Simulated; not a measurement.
A series of calculations on SnH5O4F

**1. Relaxation**

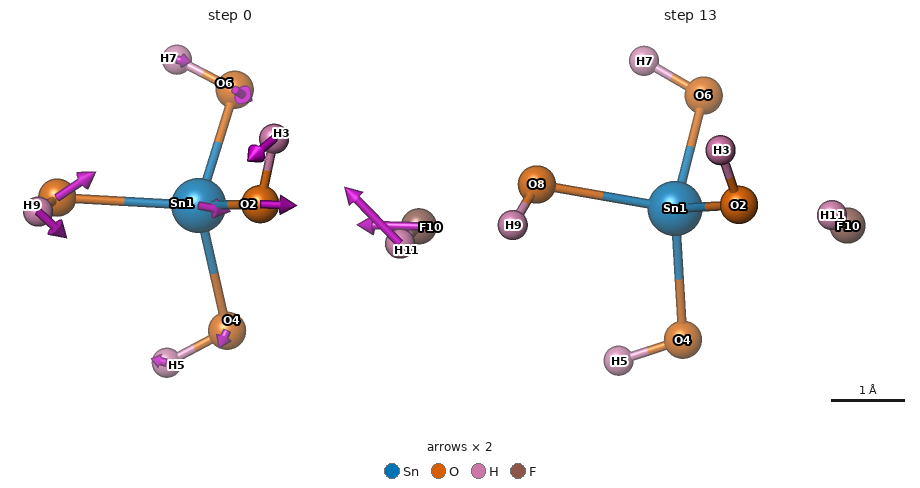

The structure of SnH5O4F before (left) and after (right) a relaxation, at one scale. The purple arrows give the displacements, magnified 2 times.

The picture is a ball-and-stick view, seen at a tilt.

The run was meant to prepare an end point of a later path (reaction) calculation, from a guessed geometry; whether the relaxed structure still is that end point isn't judged here.

These are results of an electronic-structure code, RKS PBE0/def2-SVP, not measurements. Set-up: no spin polarisation; force threshold 0.03 eV/Å; at most 50 steps.

Describe what moved and what it gained.

Answer. The largest move after the best rigid fit is that of H11, 0.55 Å. Largest moves by element: H 0.55 Å, F 0.44 Å, O 0.35 Å, Sn 0.24 Å. Among the contacts that change: Sn1–F10 3.065 → 2.402 Å, Sn1–H11 2.975 → 2.380 Å, Sn1–O2 1.970 → 2.025 Å, F10–H11 0.925 → 0.972 Å. Among the angles between lasting bonds that change: O2–Sn1–O8 109.1° → 103.7°, O6–Sn1–O8 105.4° → 100.1°, O4–Sn1–O6 117.1° → 121.3°. Among other motions, groups turn about Sn1–O2 by about 40°, Sn1–O8 by about 35°. Over 12 accepted moves (13 points after the start) the energy falls by 24.2 kJ/mol. Largest force component: 0.31 eV/Å at the start, 0.025 eV/Å at the end. The line search rejected the trial step at point 6 of the run, counted from 0. The run took 31 s on 4 threads of Arm Neoverse V2, on a shared host, peak memory 0.31 GiB.

Limits of the set-up: the start holds two separate molecules, 2.2 Å apart at their closest, whose relative position is a soft coordinate and is computed without a dispersion correction.

**2. Relaxation**

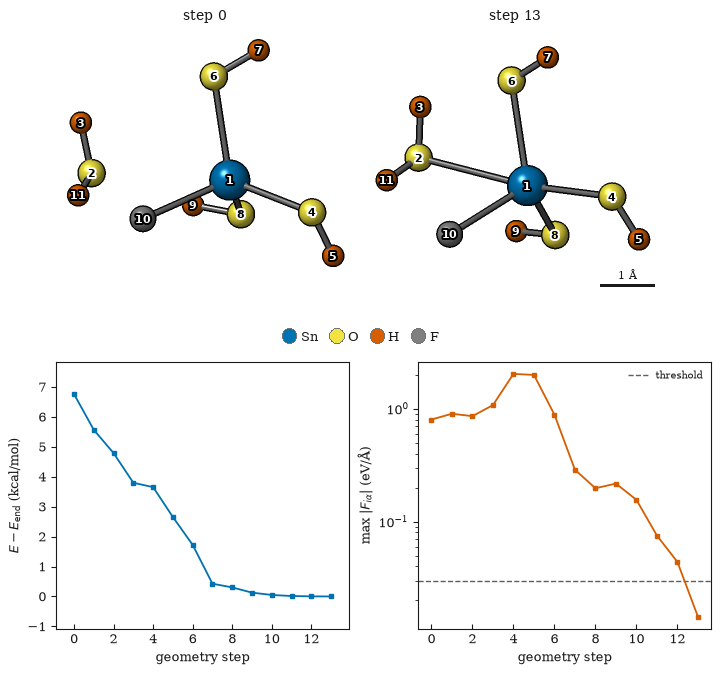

First and last geometry of a relaxation of SnH5O4F, with the history of the run. The picture is a ball-and-stick view, seen at a tilt.

The run was meant to prepare an end point of a later path (reaction) calculation, from a guessed geometry; whether the relaxed structure still is that end point isn't judged here.

These are results of RKS PBE0/def2-SVP, not measurements.

Input
```yaml
crystal:
  periodic: [false, false, false]
  atoms:
    - { symbol: Sn, position_ang: [0.387581, 0.166397, -0.326727] }
    - { symbol: O, position_ang: [-0.751525, -0.103009, 2.605131] }
    - { symbol: H, position_ang: [-1.467469, 0.539696, 2.529583] }
    - { symbol: O, position_ang: [1.485654, 0.04111, -1.942066] }
    - { symbol: H, position_ang: [1.962266, -0.797276, -1.991208] }
    - { symbol: O, position_ang: [-1.07984, 1.44142, -0.586089] }
    - { symbol: H, position_ang: [-1.535707, 1.268404, -1.422239] }
    - { symbol: O, position_ang: [-0.105889, -1.634514, 0.256978] }
    - { symbol: H, position_ang: [-0.456384, -1.464245, 1.151138] }
    - { symbol: F, position_ang: [1.373208, 1.007674, 1.068627] }
    - { symbol: H, position_ang: [0.067705, 0.441643, 2.636572] }
basis:
  gaussian: { orbitals: def2-SVP }
hamiltonian:
  xc: pbe0
relax:
  f_tol: 0.03
  max_steps: 50
```

Command:
```bash
dft run input.yaml --threads 4 --pin off --max-ram 5120MiB --backend cpu --events-out ev --progress --plain --runs-dir out
```

### Read the history and describe the run.

It converged. Over 13 geometry steps the energy falls by 6.76 kcal/mol. Largest force component: 0.8 eV/Å at the start, 0.014 eV/Å at the end. The atom that moves furthest after the best rigid fit is H3 (0.80 Å). Largest moves by element: H 0.80 Å, O 0.57 Å, Sn 0.36 Å, F 0.30 Å. Near-neighbour distances that change, for instance: Sn1–O2 3.157 → 2.409 Å, Sn1–F10 1.904 → 1.952 Å, Sn1–O6 1.961 → 1.978 Å, O2–H11 0.984 → 0.971 Å. New bonds form, among them: Sn1–O2 (3.16 → 2.41 Å). Bond angles that change, for instance: O4–Sn1–O6 110.6° → 100.9°, O6–Sn1–F10 101.4° → 108.7°, Sn1–O8–H9 101.7° → 108.9°. Among other motions, groups turn about Sn1–O6 by about 45°.

**3. Path**

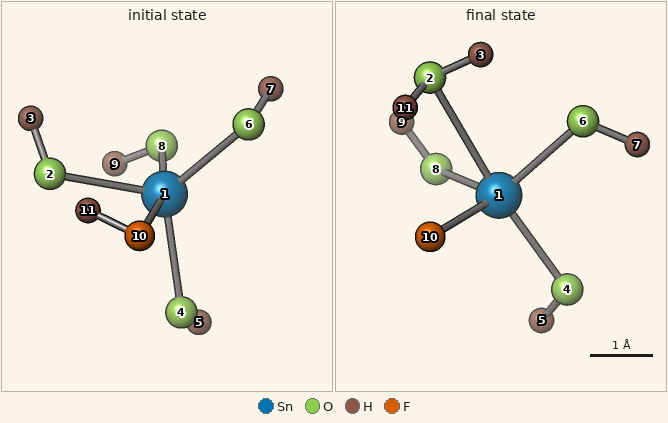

The two relaxed end points of a path for SnH5O4F. A ball-and-stick model, seen from a free direction.

All numbers below come from an electronic-structure code, RKS PBE0/def2-SVP.

Settings: 7 movable images; climbing image; force threshold 0.03 eV/Å; iteration limit 60.

Start:
```xyz
11

Sn    0.0113    0.0831    0.0986
O     0.0140    0.0364    2.1229
H    -0.8627   -0.0613    2.5134
O     1.8126   -0.3225   -0.5621
H     1.7514   -1.0569   -1.1873
O    -1.0425    1.5567   -0.6514
H    -1.7849    1.1743   -1.1387
O    -1.1345   -1.4562   -0.4069
H    -0.8871   -2.2688    0.0508
F     1.1901    1.8626    1.1996
H     0.8118    1.3597    1.9409
```

End:
```xyz
11

Sn    0.3227   -0.0158   -0.0042
O    -0.7875    0.2388    2.1188
H    -1.3613    0.9532    1.7910
O     1.1727    0.0689   -1.7767
H     1.6385   -0.7517   -1.9791
O    -1.1208    1.3197   -0.2185
H    -1.1295    1.6896   -1.1100
O    -0.0168   -1.9284    0.2654
H    -0.4562   -2.0510    1.1169
F     1.6584    0.7006    1.2251
H    -0.0407    0.6835    2.5512
```

> What barrier does the band find between them, and by what path?

Forward barrier 5.0 kJ/mol, backward barrier 72.4 kJ/mol, with image 3 at the top; the reaction energy is −67.4 kJ/mol. A hydrogen atom shifts from one atom to another. Breaking: F10–H11 (0.97 → 1.11 at the top → 2.16 Å). Forming: O2–H11 (1.56 → 1.25 at the top → 0.97 Å). The band converged in 25 iterations. The largest component of the band force went from 22 to 0.022 eV/Å. The climbing image converged on the top of the path. Its vibrational analysis gives one imaginary mode (411i cm⁻¹), as a transition state must have.

Energies of the converged images:

| image | path (Å) | E (kJ/mol) |
| --- | --- | --- |
| 0 | 0.00 | 0.0 |
| 1 | 0.16 | 0.5 |
| 2 | 0.32 | 2.8 |
| 3 | 0.48 | 5.0 |
| 4 | 1.34 | -25.2 |
| 5 | 2.21 | -27.3 |
| 6 | 3.08 | -40.6 |
| 7 | 3.95 | -58.1 |
| 8 | 4.82 | -67.4 |

The geometry at the top of the path:

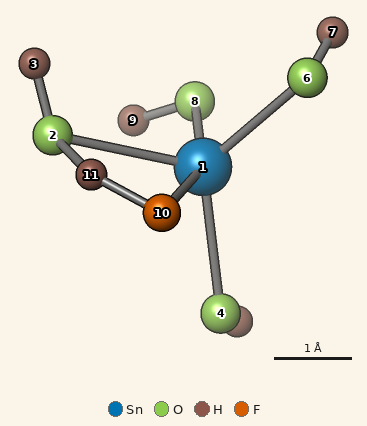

The run took 6 min on 4 threads of Arm Neoverse V2, on a shared host, peak memory 0.32 GiB.
